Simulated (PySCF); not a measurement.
## NMR shielding calculation, with input and output: C₁₄H₂₁BrO₄

C₁₄H₂₁BrO₄, computed with GIAO WP04/6-31G* NMR shielding, non-relativistic, gas phase (PySCF 2.14.0).

The geometry comes from this level: GFN2-xTB. Figures and captions count atoms from 1; the log counts them from 0 in places.

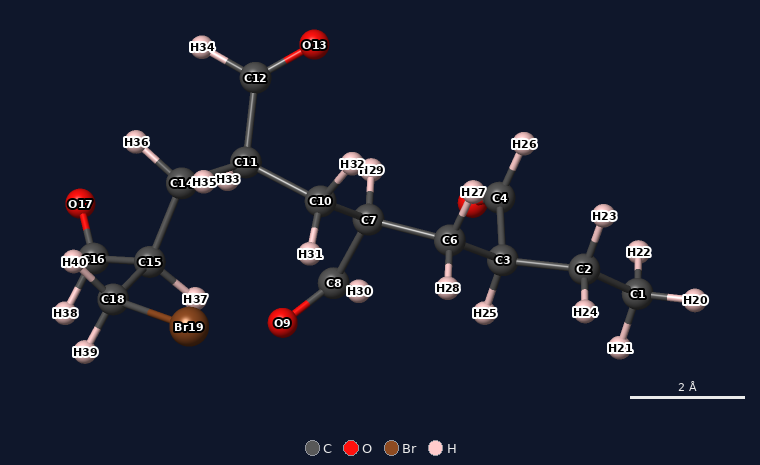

Figure 1. The input geometry (ball-and-stick view, seen at a tilt; atoms are numbered from 1 in the order of the input). Bond lengths as drawn: Br–C 1.95 Å, C–C 1.51 to 1.54 Å, C–H 1.09 to 1.11 Å and C–O 1.20 Å.

**The input**
```
{"job": {"xc": "WP04", "basis": "6-31G*", "kind": "nmr", "pop": true}, "charge": 0, "multiplicity": 1}
C      5.269438    -0.790972    -1.696708
C      3.920753    -1.394285    -1.322069
C      2.953659    -0.331205    -0.785502
C      3.498029     0.248957     0.493269
O      3.646550     1.416891     0.717929
C      1.579451    -0.955469    -0.499343
C      0.589067    -0.016895     0.217988
C      0.390722     1.246390    -0.580401
O     -0.622321     1.548236    -1.153241
C     -0.744652    -0.731931     0.445085
C     -1.642361     0.016883     1.437190
C     -1.356082    -0.407505     2.855299
O     -0.481019    -1.152990     3.193736
C     -3.132063    -0.154187     1.108387
C     -3.548019     0.758532    -0.050548
C     -3.815907     2.166512     0.429036
O     -3.613091     2.566087     1.538843
C     -4.762751     0.234954    -0.803653
Br    -4.326037    -1.389326    -1.795305
H      5.934757    -1.559789    -2.081763
H      5.147786    -0.027781    -2.461996
H      5.739360    -0.331341    -0.829806
H      4.062288    -2.167867    -0.563872
H      3.473843    -1.865616    -2.199634
H      2.855183     0.469671    -1.524056
H      3.750234    -0.518623     1.251667
H      1.718113    -1.835845     0.132386
H      1.136739    -1.285387    -1.441671
H      1.026313     0.270689     1.181011
H      1.271547     1.910668    -0.603312
H     -1.248127    -0.841566    -0.516501
H     -0.554388    -1.730630     0.842345
H     -1.426180     1.092494     1.416641
H     -2.036771     0.054863     3.595309
H     -3.318297    -1.199377     0.854375
H     -3.734356     0.098490     1.984796
H     -2.713209     0.863500    -0.759504
H     -4.212864     2.833463    -0.360449
H     -5.119517     0.951368    -1.543166
H     -5.572486    -0.030483    -0.124307
```

The first line tells a small driver script what to run in PySCF; the rest is the geometry in Å.

Run as:
```bash
OMP_NUM_THREADS=1 python <driver script> task.json out
```

**Log**
```
coarse grid: 152488 points
cycle   1  E = -3452.3119959993  dE =  1.626e+00  |g| = 2.001e+00  |ddm| = 6.141e+00
cycle   2  E = -3449.0945062568  dE =  3.217e+00  |g| = 4.332e+00  |ddm| = 6.087e+00
cycle   3  E = -3453.0544398035  dE = -3.960e+00  |g| = 5.322e-01  |ddm| = 4.986e+00
cycle   4  E = -3453.1160086530  dE = -6.157e-02  |g| = 2.067e-01  |ddm| = 7.552e-01
cycle   5  E = -3453.1253319818  dE = -9.323e-03  |g| = 7.650e-02  |ddm| = 2.472e-01
cycle   6  E = -3453.1263899073  dE = -1.058e-03  |g| = 3.124e-02  |ddm| = 7.979e-02
cycle   7  E = -3453.1265713710  dE = -1.815e-04  |g| = 9.209e-03  |ddm| = 2.837e-02
cycle   8  E = -3453.1265881959  dE = -1.682e-05  |g| = 2.414e-03  |ddm| = 9.648e-03
cycle   9  E = -3453.1265892554  dE = -1.060e-06  |g| = 9.916e-04  |ddm| = 2.435e-03
final grid: 327632 points
cycle  10  E = -3453.1266533286  dE =  9.206e-09  |g| = 2.077e-03  |ddm| = 6.237e-03
cycle  11  E = -3453.1266497904  dE =  3.538e-06  |g| = 4.667e-03  |ddm| = 5.093e-03
cycle  12  E = -3453.1266542102  dE = -4.420e-06  |g| = 3.801e-04  |ddm| = 3.540e-03
cycle  13  E = -3453.1266542461  dE = -3.590e-08  |g| = 4.349e-05  |ddm| = 4.045e-04
cycle  14  E = -3453.1266542464  dE = -3.620e-10  |g| = 1.759e-05  |ddm| = 5.860e-05
```

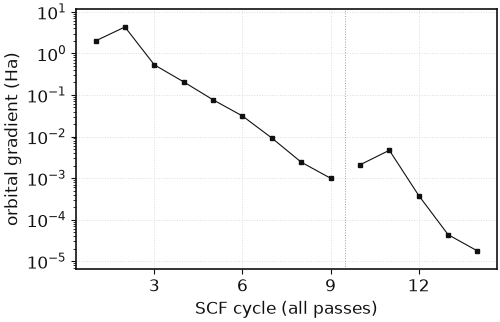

Figure 2. Convergence of the self-consistent field: orbital gradient against the SCF cycle. The dotted line marks the change from a coarse to the final integration grid. The first 9 cycles use a coarse grid, the final grid takes over at cycle 10, and the field converges after 14 cycles in all.

```
converged SCF energy = -3453.1266542464

GIAO shielding tensors (ppm)
atom      isotropic    diamagn.    paramagn.     s11        s22        s33       span
  0 C      170.638     241.999     -71.361    161.062    166.965    183.888     22.826
  1 C      157.380     246.918     -89.538    145.135    154.864    172.141     27.006
  2 C      134.701     252.503    -117.802    116.565    136.878    150.659     34.094
  3 C       -5.455     255.990    -261.445    -94.550    -16.673     94.857    189.406
  4 O     -262.882     401.752    -664.634   -780.646   -366.712    358.710   1139.356
  5 C      149.335     255.473    -106.138    126.793    146.820    174.391     47.599
  6 C      136.577     259.450    -122.874    117.105    138.670    153.954     36.849
  7 C       -8.625     260.395    -269.020    -94.829    -36.744    105.697    200.526
  8 O     -249.877     406.655    -656.533   -793.709   -342.629    386.705   1180.414
  9 C      156.618     258.668    -102.050    139.187    152.377    178.291     39.105
 10 C      135.087     258.259    -123.172    114.304    137.762    153.196     38.891
 11 C       -2.826     252.898    -255.724    -88.174    -14.685     94.381    182.555
 12 O     -238.148     406.584    -644.731   -747.474   -344.707    377.737   1125.211
 13 C      157.408     249.803     -92.394    149.762    153.088    169.375     19.613
 14 C      132.934     259.278    -126.345    110.669    136.320    151.813     41.144
 15 C        0.879     249.967    -249.087    -81.439    -11.784     95.860    177.299
 16 O     -245.501     403.381    -648.882   -767.266   -347.858    378.622   1145.888
 17 C      140.432     241.594    -101.161    108.792    145.355    167.150     58.358
 18 Br    2284.676    3127.715    -843.039   1784.300   2042.264   3027.464   1243.164
 19 H       31.609      23.935       7.674     27.289     29.177     38.362     11.072
 20 H       31.753      27.127       4.626     27.772     30.419     37.067      9.295
 21 H       31.794      25.267       6.526     27.524     31.183     36.675      9.151
 22 H       30.868      31.683      -0.815     26.258     32.009     34.336      8.078
 23 H       31.130      31.887      -0.756     26.347     32.177     34.868      8.522
 24 H       30.155      37.410      -7.255     26.596     31.671     32.199      5.603
 25 H       23.025      31.504      -8.479     18.784     24.198     26.092      7.309
 26 H       30.548      38.590      -8.042     25.214     32.204     34.226      9.012
 27 H       31.106      38.373      -7.267     26.060     32.989     34.270      8.210
 28 H       30.299      42.136     -11.837     24.932     31.020     34.945     10.013
 29 H       22.810      35.872     -13.063     19.357     22.752     26.320      6.963
 30 H       30.896      41.306     -10.410     25.337     30.401     36.951     11.614
 31 H       30.849      39.697      -8.849     27.470     31.118     33.958      6.489
 32 H       30.839      41.902     -11.063     26.830     32.047     33.639      6.810
 33 H       23.107      28.193      -5.086     20.379     21.346     27.595      7.216
 34 H       31.231      34.222      -2.991     27.290     31.085     35.318      8.028
 35 H       30.407      32.491      -2.084     27.174     28.416     35.630      8.457
 36 H       28.357      38.819     -10.462     23.754     28.237     33.081      9.327
 37 H       23.165      26.015      -2.850     20.104     21.829     27.561      7.457
 38 H       28.737      26.587       2.150     22.627     27.246     36.337     13.711
 39 H       29.610      24.652       4.958     23.842     28.747     36.243     12.401
```

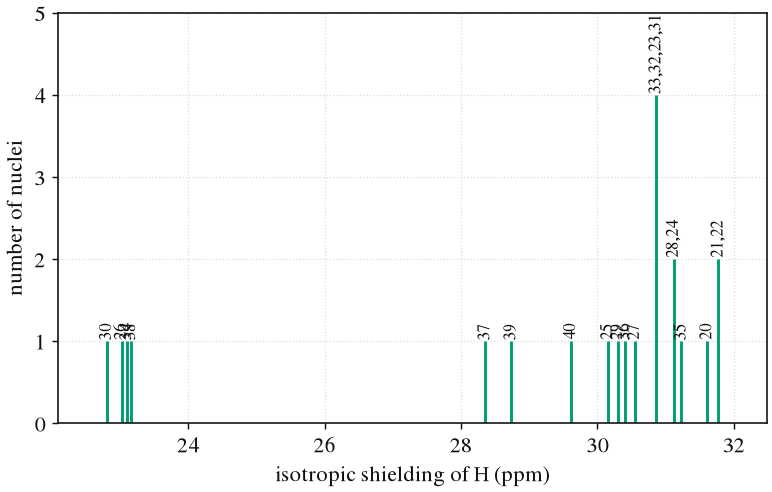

Figure 3. Isotropic shieldings of the hydrogen nuclei in this fixed geometry, labelled by atom number; shielding grows to the right, so chemical shift grows to the left. The least shielded is H30 (22.8 ppm), the most shielded H22 (31.8 ppm).

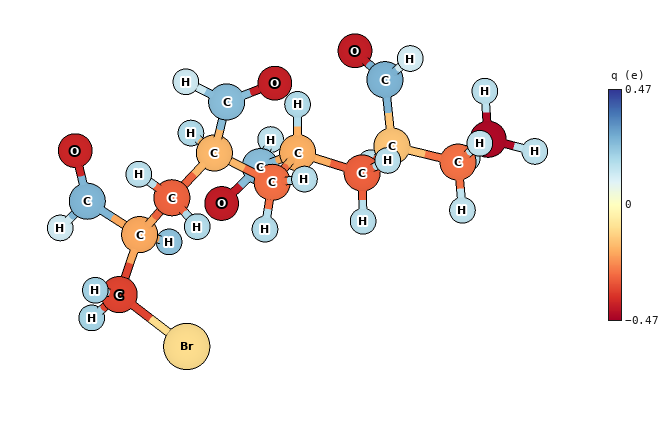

Figure 4. Mulliken charges, as the colour of each atom (ball-and-stick view, seen at a tilt). By element: C −0.45 to +0.26, O −0.41 to −0.40, Br −0.10 and H +0.11 to +0.23 e.

**Key numbers**

```json
{"quantity": "outcome", "value": "converged"}
{"quantity": "total energy", "value": "−3453.126654 hartree"}
{"quantity": "HOMO", "value": "−8.39 eV"}
{"quantity": "LUMO", "value": "−3.28 eV"}
{"quantity": "dipole moment", "value": "2.94 D"}
{"quantity": "isotropic shielding, C", "value": "−8.6 to 170.6 ppm"}
{"quantity": "isotropic shielding, O", "value": "−262.9 to −238.1 ppm"}
{"quantity": "isotropic shielding, Br", "value": "2284.7 ppm"}
{"quantity": "isotropic shielding, H", "value": "22.8 to 31.8 ppm"}
{"quantity": "hardware", "value": "1 CPU thread, shared host"}
{"quantity": "wall time", "value": "3.8 min"}
{"quantity": "peak memory", "value": "2.3 GiB"}
```

**Remarks**

Spin–orbit coupling is left out, which matters for the heavy atoms.

Hardware used: one thread of Intel Xeon 6975P-C. The machine was shared with other jobs.
